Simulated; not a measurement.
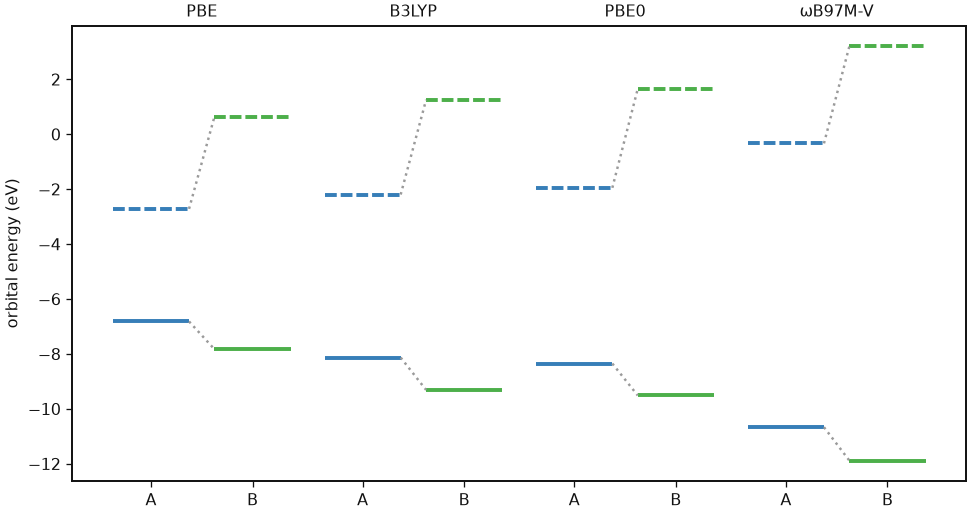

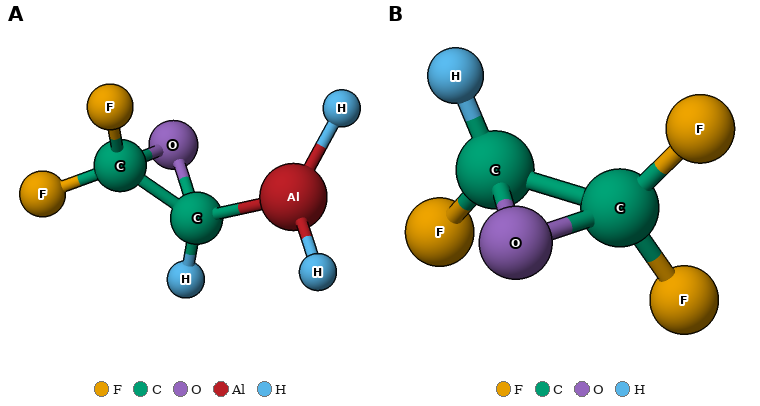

One change: A, C₂H₃AlF₂O (SMILES FC1(F)O[C@H]1[AlH2]), becomes B, C₂HF₃O (SMILES F[C@H]1OC1(F)F). AlH₂ on C is replaced by F. HOMO (solid) and LUMO (dashed) computed in def2-TZVPP at PBE0-D4/def2-TZVP geometries, both minima by their frequencies, gas phase. Empty levels above zero depend strongly on the basis.

Q: What does the change do to HOMO and LUMO?

A: PBE: the HOMO falls by 1.01 eV, the LUMO rises by 3.36 eV, and the separation goes from 4.10 to 8.47 eV. B3LYP: the HOMO falls by 1.18 eV, the LUMO rises by 3.45 eV, and the separation goes from 5.94 to 10.56 eV. PBE0: the HOMO falls by 1.16 eV, the LUMO rises by 3.60 eV, and the separation goes from 6.40 to 11.16 eV. ωB97M-V: the HOMO falls by 1.22 eV, the LUMO rises by 3.54 eV, and the separation goes from 10.34 to 15.09 eV.

Q: Do the functionals agree on the effect?

A: They agree on the direction for both levels; the HOMO shift lies between −1.22 and −1.01 eV and the LUMO shift between 3.36 and 3.60 eV, while the separations themselves differ by up to 6.6 eV between functionals.
